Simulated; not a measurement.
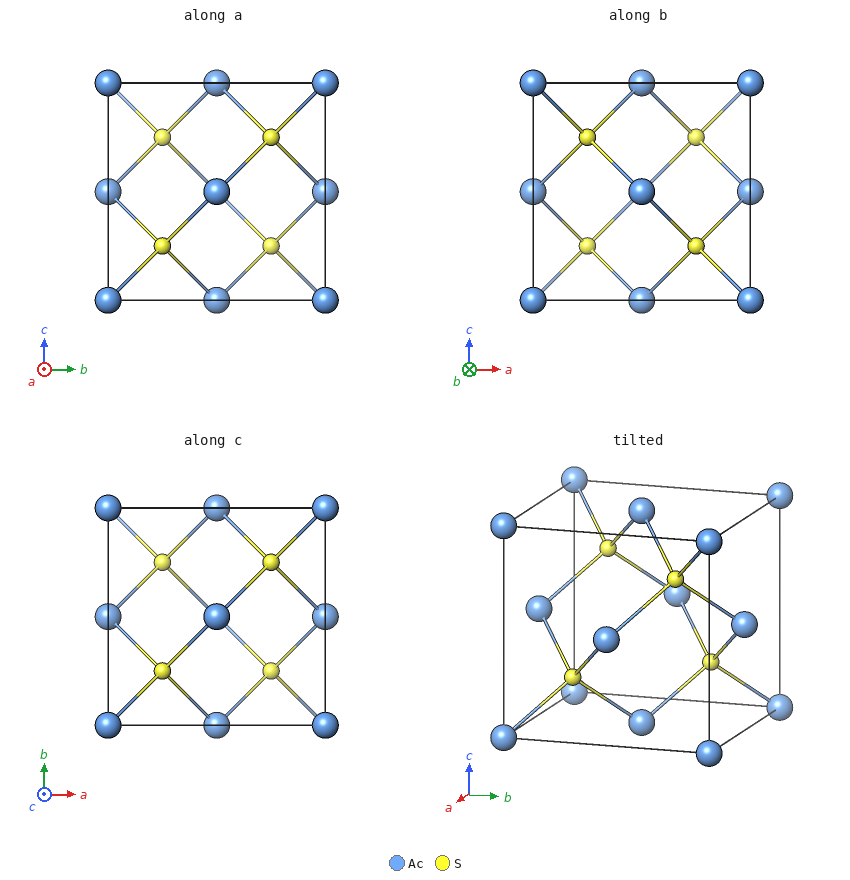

Ball-and-stick model, viewed along the a axis, along the b axis, along the c axis and slightly off an axis. The parallelepiped is the conventional unit cell.

Lattice parameters: a = 6.9423 Å, b = 6.9423 Å, c = 6.9423 Å, α = 90.000°, β = 90.000°, γ = 90.000°.

> From the views, write a CIF in P1 with every atom of the cell.

```cif
data_structure
_symmetry_space_group_name_H-M 'P 1'
_symmetry_Int_Tables_number 1
_cell_length_a 6.9423
_cell_length_b 6.9423
_cell_length_c 6.9423
_cell_angle_alpha 90.000
_cell_angle_beta 90.000
_cell_angle_gamma 90.000
_cell_volume 334.59
loop_
_atom_site_label
_atom_site_type_symbol
_atom_site_fract_x
_atom_site_fract_y
_atom_site_fract_z
_atom_site_occupancy
Ac1 Ac 0.0000 0.0000 0.0000 1
S1 S 0.2500 0.2500 0.7500 1
Ac2 Ac 0.0000 0.5000 0.5000 1
S2 S 0.2500 0.7500 0.2500 1
Ac3 Ac 0.5000 0.0000 0.5000 1
S3 S 0.7500 0.2500 0.2500 1
Ac4 Ac 0.5000 0.5000 0.0000 1
S4 S 0.7500 0.7500 0.7500 1
```

The structure was taken from a structure type filled with these elements by a generator (whether the compound takes this form wasn't checked). Earlier steps of the study may have refined or changed the cell and positions. It was run through an electronic-structure code as a DFT input.

Run time: the PBE single point behind this (2 atoms in its input) needed 1.9 s (wall time) on 2 threads of Arm Neoverse V2, with a peak memory of 0.45 GiB. The command was `dft run input.yaml --threads 2 --pin off --max-ram 3072MiB --backend cpu --events-out ev --progress --plain --runs-dir out`. The host was shared with other jobs. The program was a development build.
